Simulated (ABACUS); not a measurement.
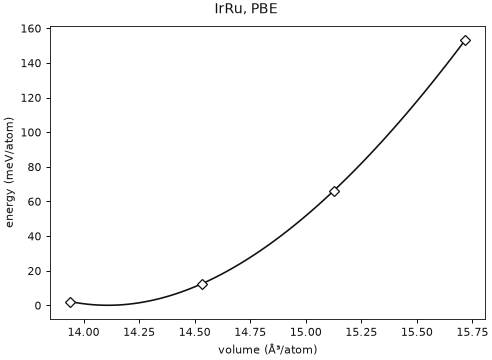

The picture above shows the energy against volume for IrRu, space group P4/mmm (No. 123) (cell built by us, not taken from a database).

Structure:
```
Ru Ir
1.0
     2.75769    0.00000    0.00000
     0.00000    2.75769    0.00000
     0.00000    0.00000    3.89974
Ru Ir
1 1
Direct
  0.00000 0.00000 0.00000
  0.50000 0.50000 0.50000
```

How it was computed, with ABACUS 3.10.1: DFT in plane waves or numerical atomic orbitals with pseudopotentials, no spin polarisation; energies at scaled volumes of the given cell, shape and fractions fixed, counted from the fit's minimum, third-order Birch-Murnaghan fit. Level: PBE.

k mesh 7×7×5; occupations Fermi–Dirac; smearing width 0.05 eV; potentials SPMS ONCV 1.0 PBE; wave cutoff 1143 eV; density cutoff 4572 eV; program settings basis pw.

From this curve and the settings, what does the calculation give for the pressure at the same points?

The pressure falls from 4.16 GPa at volume 13.94 Å³/atom to −27.38 GPa at 15.72 Å³/atom, and changes sign near 14.12 Å³/atom.

```tsv
volume (Å³/atom)	pressure (GPa)
13.94	4.16
14.53	-9.11
15.12	-19.45
15.72	-27.38
```

Keep in mind: shape and atomic fractions are frozen while scaling, which makes layered, chain and framework solids too stiff.

Time and hardware: 5 timed runs behind this (PBE equation of state; inputs of 2 atoms) took 2.6 to 13 s of wall time each (median 3 s), on 4 MPI ranks of Intel Xeon 6975P-C (Granite Rapids). Launch command: `OMP_NUM_THREADS=1 mpirun -np 4 abacus > log`. The hosts were shared with other jobs.
